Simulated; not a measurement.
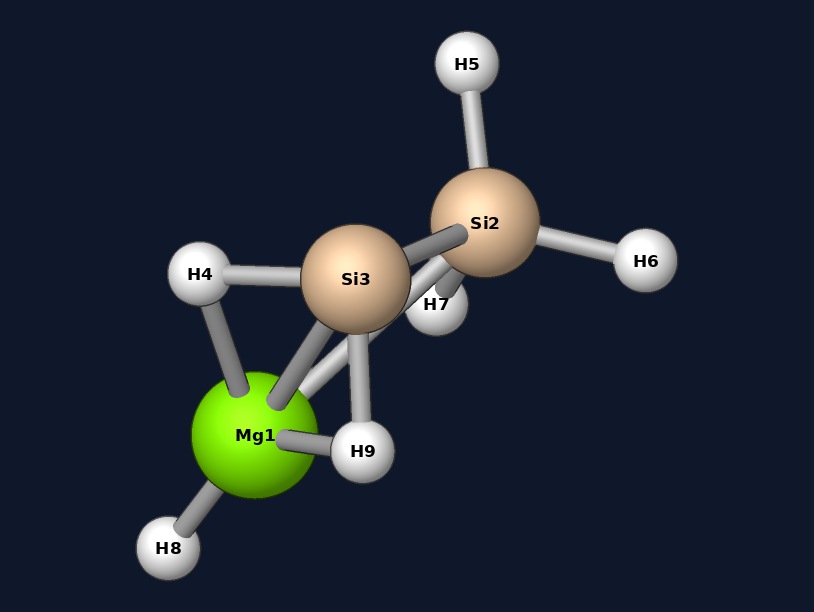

The questions are on Mulliken charges. Computed geometry: PBE-D4/def2-SVP optimisation. No frequency run is at hand to confirm it as a minimum. Properties computed with RKS PBE-D4/def2-SVP.

List the Mulliken charges.

```tsv
atom	value (e)
Mg1	0.02
Si2	0.08
Si3	0.03
H4	−0.02
H5	−0.01
H6	−0.01
H7	−0.03
H8	−0.04
H9	−0.02
```

Mulliken values depend strongly on the basis set and can even reverse the polarity of a bond.

Cost: the run behind this (9 atoms in its input) took 50 s of wall time on 2 threads of Intel Xeon Platinum 8223CL. The host was shared, and the program was a development build.
